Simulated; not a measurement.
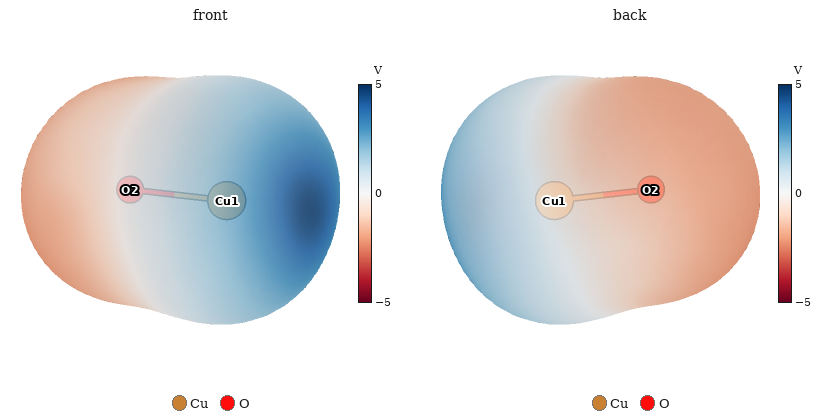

CuO (SMILES [O][Cu]) (doublet). The molecular electrostatic potential painted on the density surface at 0.002 e/bohr³, seen from the front and from behind; red is negative and blue positive.

Geometry: PBE0-D3(BJ)/def2-SVP.

Method: isolated molecule in a Gaussian basis; Kohn-Sham density functional theory, functional PBE0.

### Describe the electrostatic potential map.

The most negative region (about −2.1 V) lies over O2, the most positive (about +4.7 V) over Cu1. O2 is a likely acceptor of a hydrogen bond.

### What dipole moment does the calculation give?

Its dipole moment is 4.77 D.

The run behind this (2 atoms in its input) took 8.1 s (wall time) on one thread of Intel Xeon Platinum 8488C (Sapphire Rapids). The host was shared, and the program was a development build.
